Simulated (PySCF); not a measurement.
# CH$_{10}$N$_{2}$Si$_{3}$ (SMILES [H]/N=C\[SiH2]N([SiH3])[SiH3]): what the fields show

```csv
atom,x (Å),y (Å),z (Å)
N,2.5899,0.1259,0.3915
C,2.2452,-0.2961,-0.7588
Si,0.4430,-0.4267,-1.3436
N,-0.5788,0.0079,0.0124
Si,-0.9369,-1.1721,1.2654
Si,-1.3103,1.6063,0.0669
H,1.7497,0.3737,0.9354
H,3.0630,-0.5947,-1.4436
H,0.1561,-1.8109,-1.8255
H,0.1928,0.5373,-2.4593
H,-2.3948,-1.4996,1.3079
H,-0.1569,-2.4061,0.9543
H,-0.5339,-0.6549,2.6079
H,-1.7032,1.8791,1.4824
H,-0.3201,2.6255,-0.3910
H,-2.5252,1.7004,-0.7981
```

Geometry: PBE0-D3(BJ)/def2-SVP.

Method: PySCF 2.14.0, PBE0/pcSseg-1, SCF density, gas phase, non-relativistic.

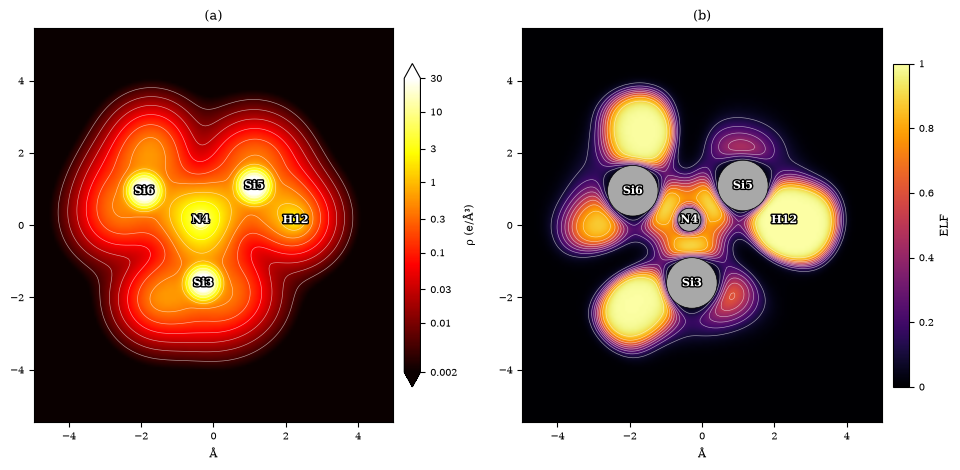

Figure 1. (a) total electron density; (b) electron localisation function on the plane of atoms N4, Si5 and H12. Grey discs cover the atomic cores in the ELF map.

> Interpret the plot.

Atoms in the plane: Si, N and H.
Si–N (1.75 Å): ρ at the midpoint is about 1 e/Å³; the ELF peaks at about 0.90 between the atoms; a polar covalent bond.
Si–H (1.49 Å): ρ at the midpoint is about 0.79 e/Å³; the ELF climbs to about 1 towards the hydrogen, as it does in any bond to H.

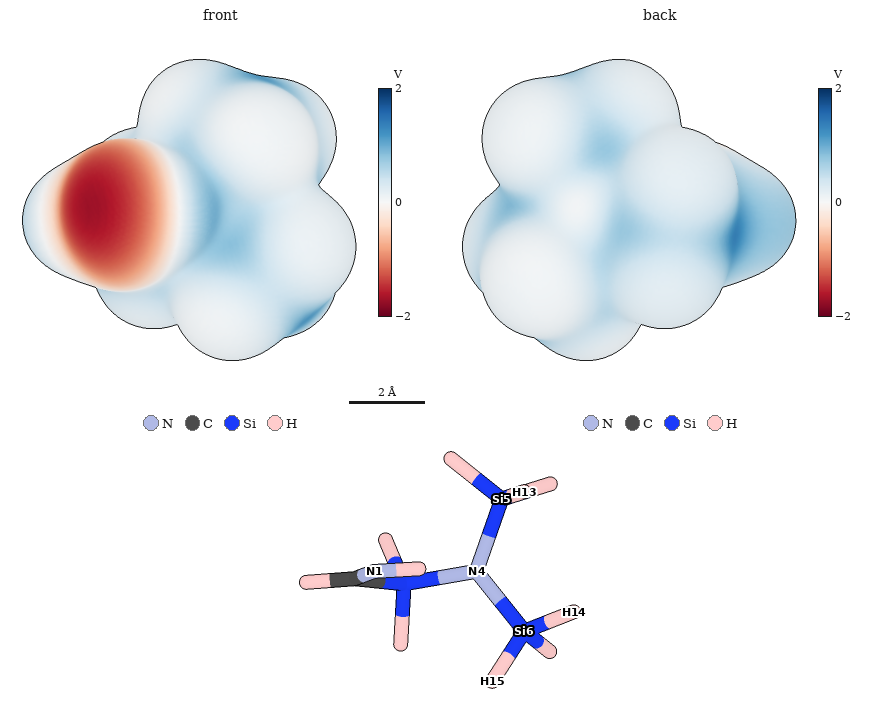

Figure 2. The electrostatic potential painted on the density surface at 0.001 e/bohr³, seen from the front and from behind; red is negative and blue positive. The bare structure is drawn below in the same view.

> Which sites attract a positive test charge, and which a negative one?

A positive charge is drawn to the negative regions and a negative charge to the positive ones. The most negative region (about −1.7 V) lies over N1, the most positive (about +1.2 V) over Si3. N1 is a likely acceptor of a hydrogen bond.

> What dipole moment does the calculation give?

Its dipole moment is 1.98 D.

The PBE0/pcSseg-1 NMR shielding run behind this (16 atoms in its input) needed 28 s of wall time on one thread of Arm Neoverse V2, with a peak memory of 0.84 GiB. The host was shared, so the time is rough.
